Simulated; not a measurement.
Single-point calculation, with input and output: Cr

Cr (Im-3m, 3 atoms in the cell), set up with DFT, PBE, all-electron LAPW.

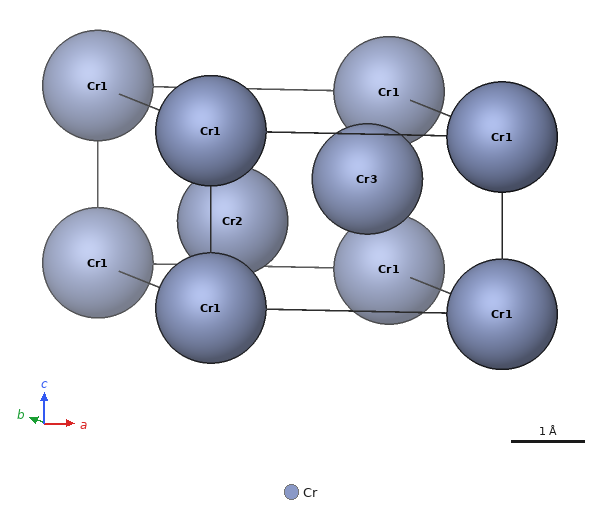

Figure 1. The structure (spheres-only view of the cell of the calculation, seen slightly off an axis; atoms are numbered from 1 in the order of the input).

**What the run reported**

```csv
quantity,value
outcome,refused by the program
space group (tolerance 0.01 Å),Im-3m (229)
hardware,"4 threads of Arm Neoverse V1, 24 GiB of memory available, shared host"
```

The input was spoiled on purpose: no occupation method (`scf.occupations`). The program refused the input: “YAML parse error: `scf.occupations.method` is required: fixed only where the cell keeps a band gap throughout the run, explicit beside scf.occupations.values (under evaluate: without them), else a smearing such as fermi_dirac (scf.occupations.width is optional; its entry in the input reference gives the default)”

**Input file**
```yaml
crystal:
  lattice:
    - [0.0, 2.8484888873, -2.8484888873]
    - [-2.8484888873, 0.0, 2.8484888873]
    - [1.4242444437, 1.4242444437, 1.4242444437]
  atoms:
    - { symbol: Cr, position: [0.0, 0.0, 0.0], spin: 2.0 }
    - { symbol: Cr, position: [0.333333333, 0.666666667, 0.333333333], spin: 2.0 }
    - { symbol: Cr, position: [0.666666667, 0.333333333, 0.666666667], spin: 2.0 }
magnetization:
  spin_polarized: true
kpoints:
  mp_grid: { grid: [10, 10, 13] }
scf:
  max_iter: 80
hamiltonian:
  xc: pbe
  pseudopotentials: { kind: all_electron, lapw: { basis_error: 0.001 } }
output:
  forces: true
  stress: true
  eigenvalues: true
```

Run as:
```bash
dft run input.yaml --threads 4 --pin off --max-ram 12288MiB --backend cpu --events-out ev --progress --plain --runs-dir out
```

**The program's output**
```
Error: YAML parse error: `scf.occupations.method` is required: fixed only where the cell keeps a band gap throughout the run, explicit beside scf.occupations.values (under evaluate: without them), else a smearing such as fermi_dirac (scf.occupations.width is optional; its entry in the input reference gives the default)
```

Timing: the run behind this (3 atoms in its input) lasted 0.02 s of wall time on 4 threads of Arm Neoverse V1. The machine was shared, and the program was a development build.
